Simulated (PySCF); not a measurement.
C₇H₁₂OSi (SMILES C=CO/C=C/C(=C)[SiH2]C)

Input file:

```
{"job": {"kind": "nmr", "xc": "PBE0", "basis": "pcSseg-1"}, "charge": 0, "multiplicity": 1}
C      4.753990     0.251080     0.609721
C      3.443224     0.434528     0.648118
O      2.588817    -0.343774    -0.057798
C      1.260694    -0.086256     0.020503
C      0.370525    -0.831066    -0.637428
C     -1.061976    -0.625269    -0.616645
C     -1.841778    -1.456170    -1.318223
Si    -1.805545     0.801539     0.383881
C     -3.691205     0.843721     0.188835
H      5.189895    -0.526290     0.009563
H      5.412570     0.877143     1.179557
H      2.985033     1.217318     1.246568
H      0.968235     0.753535     0.641854
H      0.742826    -1.652509    -1.235989
H     -1.432956    -2.273019    -1.894698
H     -2.912387    -1.352821    -1.343676
H     -1.253332     2.081210    -0.090308
H     -1.476247     0.635752     1.808765
H     -3.982547     0.987195    -0.847433
H     -4.112247     1.663364     0.762680
H     -4.154511    -0.072862     0.541679
```

Run with:

```sh
OMP_NUM_THREADS=1 python probes_run.py task.json out
```

Geometry: GFN2-xTB.

Computed with PySCF, PBE0/pcSseg-1, SCF density, gas phase, non-relativistic.

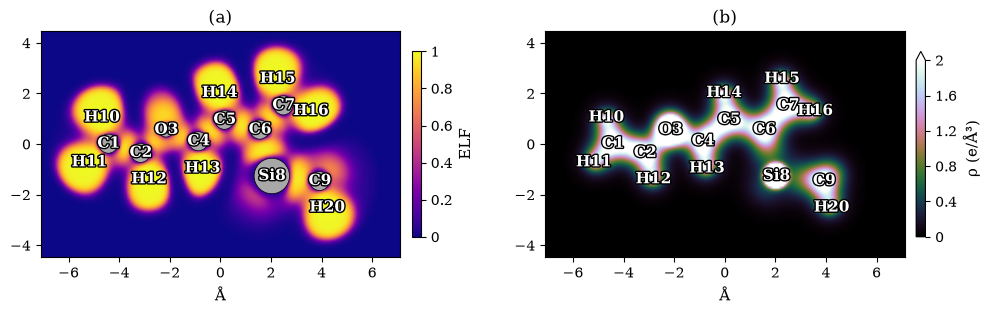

Figure 1. (a) electron localisation function; (b) electron density on the plane of atoms O3, C4 and H13. Grey discs cover the atomic cores in the ELF map.

### What does the map show?

- The section cuts through C, O, Si and H sites.
- C–C (1.32 Å): ρ at the midpoint is about 2.3 e/Å³; the ELF peaks at about 0.95 between the atoms; a short, multiple covalent bond.
- C–O (1.35 Å): ρ at the midpoint is about 2.3 e/Å³; the ELF peaks at about 0.90 between the atoms; a polar covalent bond.
- C–Si (1.89 Å): the density is about 0.92 e/Å³ at the midpoint; the ELF peaks at about 0.95 between the atoms; localised, covalent bonding.
- C–H (1.07 Å): the density is about 2 e/Å³ at the midpoint; the ELF climbs to about 1 towards the hydrogen, as it does in any bond to H: a covalent bond by its length.
- C–C (1.45 Å): ρ at the midpoint is about 1.9 e/Å³; the ELF peaks at about 0.95 between the atoms, as expected for localised, covalent bonding.
- The ELF also peaks beside O3, away from the bonds: lone-pair regions.

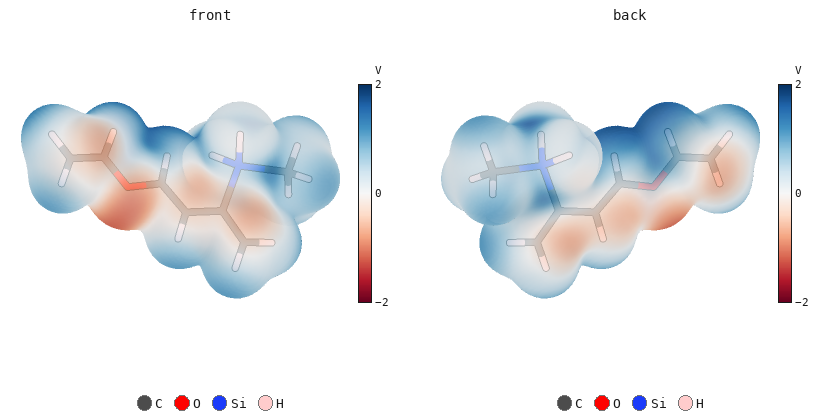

Figure 2. The molecular electrostatic potential painted on the density surface at 0.004 e/bohr³, seen from the front and from behind; the colour scale runs from red (negative) to blue (positive).

### Where is the surface potential most negative and most positive?

The most negative region (about −1.1 V) lies over O3, the most positive (about +1.7 V) over H12 and H13. O3 is a likely acceptor of a hydrogen bond.

Time and hardware: the PBE0/pcSseg-1 NMR shielding run behind this (21 atoms in its input) needed 51 s on one thread of Arm Neoverse V2, with a peak memory of 0.98 GiB. The host was shared with other jobs.
